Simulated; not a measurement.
Run report: C2H3FN2S, geometry relaxation (part 1 of 2)

The run: geometry relaxation of C2H3FN2S. Method and program: RKS BHLYP-D4/cc-pVDZ.

It belongs to a series of runs on one base structure; here: end point B relaxed. Figures and captions count atoms from 1; the log counts them from 0 in places.

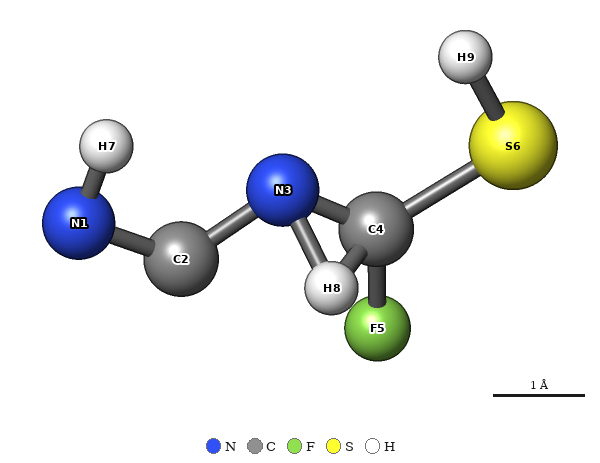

The starting structure (ball-and-stick view, seen at a tilt; atoms are numbered from 1 in the order of the input).

## Summary

- outcome: converged
- total energy: −18649.6806 eV
- mean-field energy: −18649.4882 eV
- largest force (length of the vector) at the end: 0.017 eV/Å
- hardware: 2 threads of Arm Neoverse V2, 24 GiB of memory available, shared host
- wall time: 77 s (CPU time 2.5 min)
- peak memory: 0.23 GiB

## Input file
```yaml
crystal:
  periodic: [false, false, false]
  atoms:
    - { symbol: "N", position_ang: [1.4929, -1.8272, 0.1108] }
    - { symbol: C, position_ang: [0.621, -0.9823, -0.4784] }
    - { symbol: "N", position_ang: [0.0562, -0.0069, 0.2901] }
    - { symbol: C, position_ang: [-0.6576, 0.8011, -0.2892] }
    - { symbol: F, position_ang: [-1.023, 0.6501, -1.6009] }
    - { symbol: S, position_ang: [-1.481, 2.0892, 0.6122] }
    - { symbol: H, position_ang: [1.5286, -1.4748, 1.0816] }
    - { symbol: H, position_ang: [0.36919, 0.72331, -0.64663] }
    - { symbol: H, position_ang: [-0.8758, 1.7845, 1.8125] }
basis:
  gaussian: { orbitals: cc-pVDZ }
hamiltonian:
  xc: { name: BHLYP }
  dispersion: d4
relax:
  f_tol: 0.02
  max_steps: 50
```

Launched with:
```bash
dft run input.yaml --threads 2 --pin off --max-ram 3072MiB --backend cpu --events-out ev --progress --plain --runs-dir out
```

## Output
```
The last accepted step is kept in [file] (removed where the run ends without a failure and the disk answers)
Engine: dft, aarch64-unknown-linux-gnu
Functional definition: BHLYP
  parameter a = 0.5
  exchange = (1 - a)*b88_x + a*exact_x
  correlation = lyp_c
1121 factors; integrals over basis functions are off by at most 3.1e-4 eV
mean field evaluation 1: about -18634.6611 eV, gradient 5.1e1 eV
mean field evaluation 2: about -18561.9050 eV, gradient 1.5e2 eV
mean field evaluation 4: about -18641.3953 eV, gradient 9.5e0 eV
mean field evaluation 8: about -18641.5996 eV, gradient 5.7e-1 eV
mean field evaluation 16: about -18641.7734 eV, gradient 3.2e-2 eV
mean field evaluation 32: about -18641.7515 eV, gradient 5.9e-1 eV
mean field -18641.77396257 eV, -685.0725572762 hartree, gradient 1.3e-5 eV, S^2 0.000000; 2 other end points of the search recorded, 0 dependent functions left out
the calculation of the forces begins
reference -18641.77410924 eV, -685.0725626662 hartree; 27, 27 occupied and 76, 76 virtual orbitals, 1121 factors
relax step   1: F+E_penalty+E_count = -18641.99704957 eV  Δ(F+E_penalty+E_count) = +0.000e0 eV  max|allowed force component| = 8.600e0 eV/Å  Δτ_max = 0.0000 Å  (92 SCF iters, accepted)
these checks for a lower state are left out or cut short: starts, cluster_reference, orbital_swaps, neighbouring_geometries, increment
1121 factors; integrals over basis functions are off by at most 3.8e-4 eV
mean field -18643.19923996 eV, -685.1249352542 hartree, gradient 2.8e-5 eV, S^2 0.000000; 0 other end points of the search recorded, 0 dependent functions left out
[... from here on the field's lines of each further geometry are left out, up to the last ...]
relax step   2: F+E_penalty+E_count = -18643.42082241 eV  Δ(F+E_penalty+E_count) = -1.424e0 eV  max|allowed force component| = 3.818e0 eV/Å  Δτ_max = 0.1381 Å  (53 SCF iters, accepted)
relax step   3: F+E_penalty+E_count = -18644.18751781 eV  Δ(F+E_penalty+E_count) = -7.667e-1 eV  max|allowed force component| = 3.207e0 eV/Å  Δτ_max = 0.1949 Å  (46 SCF iters, accepted)
relax step   4: F+E_penalty+E_count = -18644.60292677 eV  Δ(F+E_penalty+E_count) = -4.154e-1 eV  max|allowed force component| = 4.792e0 eV/Å  Δτ_max = 0.1966 Å  (46 SCF iters, accepted)
relax step   5: F+E_penalty+E_count = -18645.13970107 eV  Δ(F+E_penalty+E_count) = -5.368e-1 eV  max|allowed force component| = 5.353e0 eV/Å  Δτ_max = 0.1970 Å  (38 SCF iters, accepted)
relax step   6: F+E_penalty+E_count = -18645.87565892 eV  Δ(F+E_penalty+E_count) = -7.360e-1 eV  max|allowed force component| = 4.816e0 eV/Å  Δτ_max = 0.1951 Å  (38 SCF iters, accepted)
relax step   7: F+E_penalty+E_count = -18646.71357985 eV  Δ(F+E_penalty+E_count) = -8.379e-1 eV  max|allowed force component| = 3.467e0 eV/Å  Δτ_max = 0.1986 Å  (44 SCF iters, accepted)
relax step   8: F+E_penalty+E_count = -18647.63600396 eV  Δ(F+E_penalty+E_count) = -9.224e-1 eV  max|allowed force component| = 2.244e0 eV/Å  Δτ_max = 0.1976 Å  (41 SCF iters, accepted)
relax step   9: F+E_penalty+E_count = -18648.29469747 eV  Δ(F+E_penalty+E_count) = -6.587e-1 eV  max|allowed force component| = 1.446e0 eV/Å  Δτ_max = 0.2000 Å  (35 SCF iters, accepted)
relax step  10: F+E_penalty+E_count = -18648.70156034 eV  Δ(F+E_penalty+E_count) = -4.069e-1 eV  max|allowed force component| = 1.384e0 eV/Å  Δτ_max = 0.1947 Å  (35 SCF iters, accepted)
relax step  11: F+E_penalty+E_count = -18648.95583173 eV  Δ(F+E_penalty+E_count) = -2.543e-1 eV  max|allowed force component| = 7.705e-1 eV/Å  Δτ_max = 0.1986 Å  (34 SCF iters, accepted)
relax step  12: F+E_penalty+E_count = -18649.06139104 eV  Δ(F+E_penalty+E_count) = -1.056e-1 eV  max|allowed force component| = 1.426e0 eV/Å  Δτ_max = 0.1908 Å  (35 SCF iters, accepted)
relax step  13: F+E_penalty+E_count = -18649.15875387 eV  Δ(F+E_penalty+E_count) = -9.736e-2 eV  max|allowed force component| = 1.224e0 eV/Å  Δτ_max = 0.1916 Å  (34 SCF iters, accepted)
relax step  14: F+E_penalty+E_count = -18649.19906599 eV  Δ(F+E_penalty+E_count) = -4.031e-2 eV  max|allowed force component| = 2.110e0 eV/Å  Δτ_max = 0.1954 Å  (33 SCF iters, accepted)
relax step  15: F+E_penalty+E_count = -18649.28299652 eV  Δ(F+E_penalty+E_count) = -8.393e-2 eV  max|allowed force component| = 3.421e0 eV/Å  Δτ_max = 0.1917 Å  (34 SCF iters, accepted)
relax step  16: F+E_penalty+E_count = -18649.40899063 eV  Δ(F+E_penalty+E_count) = -1.260e-1 eV  max|allowed force component| = 1.333e0 eV/Å  Δτ_max = 0.1949 Å  (34 SCF iters, accepted)
relax step  17: F+E_penalty+E_count = -18649.47922296 eV  Δ(F+E_penalty+E_count) = -7.023e-2 eV  max|allowed force component| = 2.012e0 eV/Å  Δτ_max = 0.1952 Å  (34 SCF iters, accepted)
relax step  18: F+E_penalty+E_count = -18649.54572069 eV  Δ(F+E_penalty+E_count) = -6.650e-2 eV  max|allowed force component| = 1.818e0 eV/Å  Δτ_max = 0.1946 Å  (33 SCF iters, accepted)
relax step  19: F+E_penalty+E_count = -18649.61671172 eV  Δ(F+E_penalty+E_count) = -7.099e-2 eV  max|allowed force component| = 6.468e-1 eV/Å  Δτ_max = 0.1123 Å  (33 SCF iters, accepted)
relax step  20: F+E_penalty+E_count = -18649.64776167 eV  Δ(F+E_penalty+E_count) = -3.105e-2 eV  max|allowed force component| = 4.753e-1 eV/Å  Δτ_max = 0.1596 Å  (32 SCF iters, accepted)
relax step  21: F+E_penalty+E_count = -18649.66829256 eV  Δ(F+E_penalty+E_count) = -2.053e-2 eV  max|allowed force component| = 2.081e-1 eV/Å  Δτ_max = 0.2000 Å  (33 SCF iters, accepted)
relax step  22: F+E_penalty+E_count = -18649.67738809 eV  Δ(F+E_penalty+E_count) = -9.096e-3 eV  max|allowed force component| = 1.292e-1 eV/Å  Δτ_max = 0.1051 Å  (34 SCF iters, accepted)
relax step  23: F+E_penalty+E_count = -18649.67806269 eV  Δ(F+E_penalty+E_count) = -6.746e-4 eV  max|allowed force component| = 1.060e-1 eV/Å  Δτ_max = 0.0128 Å  (37 SCF iters, accepted)
relax step  24: F+E_penalty+E_count = -18649.67739087 eV  Δ(F+E_penalty+E_count) = +6.718e-4 eV  max|allowed force component| = 5.688e-1 eV/Å  Δτ_max = 0.0838 Å  (34 SCF iters, rejected (line search))
relax step  25: F+E_penalty+E_count = -18649.67933099 eV  Δ(F+E_penalty+E_count) = -1.268e-3 eV  max|allowed force component| = 2.565e-2 eV/Å  Δτ_max = 0.0419 Å  (35 SCF iters, accepted)
relax step  26: F+E_penalty+E_count = -18649.67977120 eV  Δ(F+E_penalty+E_count) = -4.402e-4 eV  max|allowed force component| = 2.558e-1 eV/Å  Δτ_max = 0.0713 Å  (34 SCF iters, accepted)
relax step  27: F+E_penalty+E_count = -18649.68029666 eV  Δ(F+E_penalty+E_count) = -5.255e-4 eV  max|allowed force component| = 5.493e-2 eV/Å  Δτ_max = 0.0136 Å  (36 SCF iters, accepted)
the calculation of the forces begins
reference -18649.48820547 eV, -685.3560504741 hartree; 27, 27 occupied and 76, 76 virtual orbitals, 1114 factors
relax step  28: F+E_penalty+E_count = -18649.68048021 eV  Δ(F+E_penalty+E_count) = -1.836e-4 eV  max|allowed force component| = 1.263e-2 eV/Å  Δτ_max = 0.0090 Å  (27 SCF iters, accepted)
```

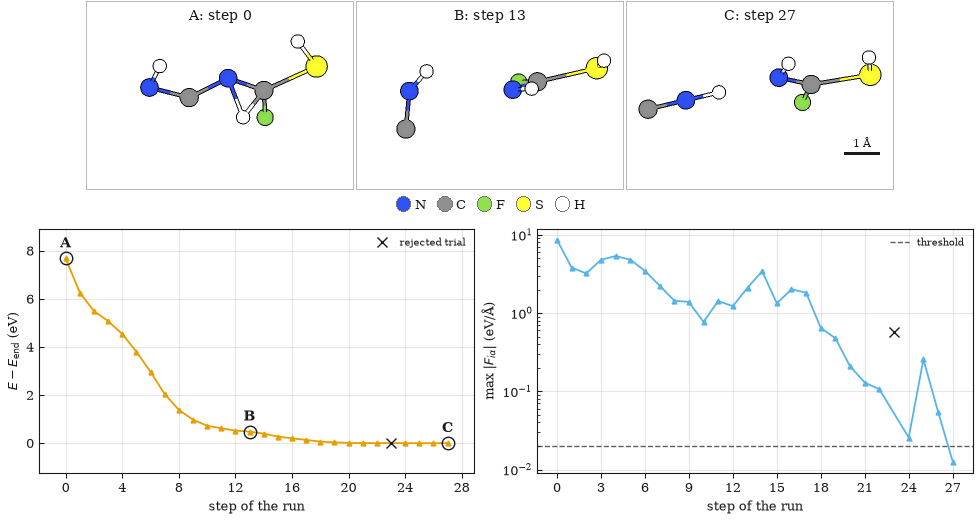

Frames of the relaxation (ball-and-stick view, seen at a tilt) above the curves, on which the letters mark them (the first geometry is step 0 here and step 1 in the log).

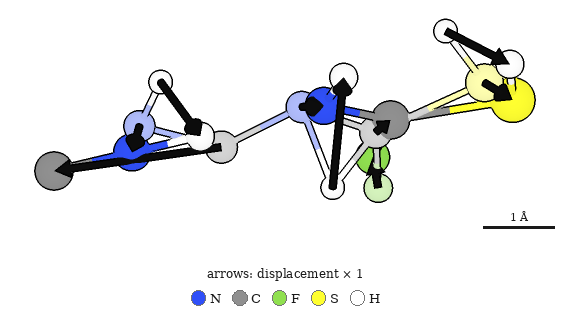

Start (faint) and end (solid) with the displacements as black arrows, at true length (ball-and-stick view, seen at a tilt). The two geometries are laid on each other by the best rigid fit. The atom that moves furthest after the best rigid fit is C2 (2.40 Å). Largest moves by element: C 2.40 Å, H 2.05 Å, S 0.56 Å, N 0.56 Å, F 0.45 Å. Among the contacts that change: C2–N3 1.364 → 4.036 Å, C4–H8 1.090 → 1.894 Å, N3–H8 1.228 → 1.011 Å, N1–C2 1.350 → 1.163 Å. Bonds break: C2–N3 (1.36 → 4.04 Å), C4–H8 (1.09 → 1.89 Å). Among the angles that change: C2–N1–H7 102.6° → 179.9°, C4–N3–H8 52.8° → 113.6°, N3–C4–S6 120.6° → 132.7°. Over 27 geometry steps the energy falls by 7.683 eV. The largest force component goes from 8.6 to 0.013 eV/Å. The line search rejected the trial step at point 23 (counted from 0) and went back. (Atoms are counted from 1 in the order of the input.)

```
1114 factors; integrals over basis functions are off by at most 7.2e-4 eV
mean field -18649.48803783 eV, -685.3560443131 hartree, gradient 2.3e-5 eV, S^2 0.000000; 1 other end points of the search recorded, 0 dependent functions left out
the calculation of the forces begins
reference -18649.48820547 eV, -685.3560504741 hartree; 27, 27 occupied and 76, 76 virtual orbitals, 1114 factors
Total energy: -18649.68064785 eV, -685.3631226011 hartree
Atom 0 at     1.422415    -1.955869    -0.533593 Å, force    -0.000964     0.002318     0.001042 eV/Å
Atom 1 at     1.911452    -2.953182    -0.879373 Å, force     0.000803    -0.000507     0.000482 eV/Å
Atom 2 at     0.273321     0.530565     0.332639 Å, force    -0.011875     0.005318    -0.001299 eV/Å
Atom 3 at    -0.925739     0.824765     0.159905 Å, force     0.012625    -0.011067    -0.002270 eV/Å
Atom 4 at    -1.714903    -0.047958    -0.434490 Å, force    -0.003012     0.000419    -0.000875 eV/Å
Atom 5 at    -1.877349     2.253911     0.561506 Å, force    -0.006167     0.004255     0.000737 eV/Å
Atom 6 at     0.996860    -1.082347    -0.231235 Å, force     0.000664    -0.002241    -0.000721 eV/Å
Atom 7 at     0.805707     1.254572     0.795292 Å, force     0.006082     0.000240     0.000857 eV/Å
Atom 8 at    -0.861274     2.932551     1.121421 Å, force     0.001845     0.001265     0.002048 eV/Å
Dipole moment:    -0.392502     1.396714     0.543540 e Å
```

## Trajectory as extended XYZ (Å, eV, eV/Å), 28 frames, from step=1 to step=28
```
9
Properties=species:S:1:pos:R:3:forces:R:3 step=1 energy=-18641.99705
N     1.4929   -1.8272    0.1108   -3.0661   3.5157  -0.1990
C     0.6210   -0.9823   -0.4784    3.6527  -5.9966  -2.7810
N     0.0562   -0.0069    0.2901    3.3813  -2.7115   5.0681
C    -0.6576    0.8011   -0.2892   -8.5996   4.1841  -1.8810
F    -1.0230    0.6501   -1.6009   -1.1385   0.6545   1.1081
S    -1.4810    2.0892    0.6122    0.0993   0.0883  -0.0637
H     1.5286   -1.4748    1.0816    0.4516  -0.4752   0.4501
H     0.3692    0.7233   -0.6466    5.5326   0.7233  -0.8269
H    -0.8758    1.7845    1.8125   -0.3133   0.0175  -0.8747
9
Properties=species:S:1:pos:R:3:forces:R:3 step=2 energy=-18643.42082
N     1.4739   -1.8170    0.1511   -1.3084   1.3460  -0.2308
C     0.6882   -1.0402   -0.5556    2.0406  -3.2799  -1.0357
N     0.1425   -0.0270    0.2700    0.5866   1.0883   1.0233
C    -0.6731    0.8122   -0.2739   -3.8177   0.8588  -0.9620
F    -1.1422    0.6843   -1.5402   -0.4691   0.0689   1.0099
S    -1.5059    2.0982    0.6087    0.4931  -0.3607  -0.0398
H     1.4715   -1.4756    1.1307    0.1179  -0.3392  -0.0766
H     0.4500    0.7733   -0.6565    2.5851   0.4142   0.5050
H    -0.8743    1.7487    1.7578   -0.2282   0.2036  -0.1932
9
Properties=species:S:1:pos:R:3:forces:R:3 step=3 energy=-18644.18752
N     1.4466   -1.8539    0.1662   -0.6132  -0.0825  -0.0566
C     0.8000   -1.0907   -0.6398    1.1517  -1.3807  -0.0447
N     0.2805    0.0324    0.2185   -1.3652   3.2072  -1.3125
C    -0.6938    0.8094   -0.2731   -0.8978  -1.1407  -0.3177
F    -1.2988    0.6113   -1.4565    0.4457  -0.0776   1.0771
S    -1.5384    2.0760    0.5964    0.1551  -0.0487  -0.1123
H     1.3730   -1.5662    1.1615    0.2113  -0.0229  -0.5080
H     0.5730    0.9229   -0.6348    0.8279  -0.4947   1.1927
H    -0.9116    1.8159    1.7537    0.0846   0.0406   0.0820
9
Properties=species:S:1:pos:R:3:forces:R:3 step=4 energy=-18644.60293
N     1.3189   -1.9660    0.1780    0.1261   1.7997  -0.4106
C     0.9026   -1.1221   -0.7024    0.3835  -2.5183   0.8025
N     0.3365    0.0986    0.1790   -1.5084   4.7916  -2.1844
C    -0.7417    0.7891   -0.2695    0.7140  -1.6067   0.1896
F    -1.3791    0.5520   -1.4053    0.6566  -0.1590   0.7505
S    -1.5819    2.0583    0.5780   -0.1788   0.0021   0.0533
H     1.4085   -1.5633    1.1486   -0.5203  -0.6137  -1.0052
H     0.6898    1.0509   -0.5419    0.1602  -1.7344   1.7126
H    -0.9232    1.8594    1.7275    0.1672   0.0388   0.0916
9
Properties=species:S:1:pos:R:3:forces:R:3 step=5 energy=-18645.13970
N     1.3159   -2.0102    0.1591   -0.6416   3.0712  -0.3907
C     0.9442   -1.1845   -0.7611    0.9243  -3.0474   1.6014
N     0.3925    0.1942    0.1319   -1.9664   5.3530  -2.6479
C    -0.7762    0.7683   -0.2630    1.8246  -1.2734   0.7308
F    -1.4384    0.4656   -1.3459    0.3745  -0.3988   0.3393
S    -1.6405    2.0141    0.5793   -0.1483   0.0586   0.3066
H     1.3068   -1.5644    1.1404   -0.1198  -1.0837  -1.7814
H     0.8289    1.1590   -0.4536   -0.2782  -2.7252   2.0199
H    -0.9026    1.9149    1.7048    0.0309   0.0457  -0.1780
9
Properties=species:S:1:pos:R:3:forces:R:3 step=6 energy=-18645.87566
N     1.3138   -2.0415    0.1208   -0.9814   3.2901   0.9218
C     0.9612   -1.2434   -0.7928    1.0391  -2.7924   0.7348
N     0.4093    0.3130    0.0917   -1.4375   4.8156  -2.4797
C    -0.7952    0.7719   -0.2671    2.5611  -0.6173   1.1712
F    -1.4726    0.3597   -1.2889   -0.0580  -0.5839  -0.0007
S    -1.7126    1.9683    0.5871    0.0966   0.2522   0.7017
H     1.2292   -1.5628    1.1086    0.2955  -1.5459  -2.3480
H     0.9857    1.2168   -0.3530   -1.1426  -2.8350   1.9987
H    -0.8883    1.9751    1.6855   -0.3729   0.0164  -0.6996
9
Properties=species:S:1:pos:R:3:forces:R:3 step=7 energy=-18646.71358
N     1.3125   -2.0553    0.0782   -0.6403   1.7187   3.3431
C     0.9799   -1.3221   -0.8249    0.4783  -1.1811  -1.5776
N     0.4139    0.4511    0.0433   -0.3480   3.4671  -2.1722
C    -0.7913    0.7952   -0.2742    2.0318  -0.1991   0.9929
F    -1.5036    0.2285   -1.2202    0.1613  -0.3266   0.4051
S    -1.7822    1.9274    0.6008    0.3272   0.5149   0.8905
H     1.1512   -1.5647    1.0547    0.6682  -1.7385  -2.4622
H     1.1293    1.2560   -0.2215   -1.8989  -2.2197   1.5938
H    -0.8792    2.0409    1.6557   -0.7797  -0.0357  -1.0133
```
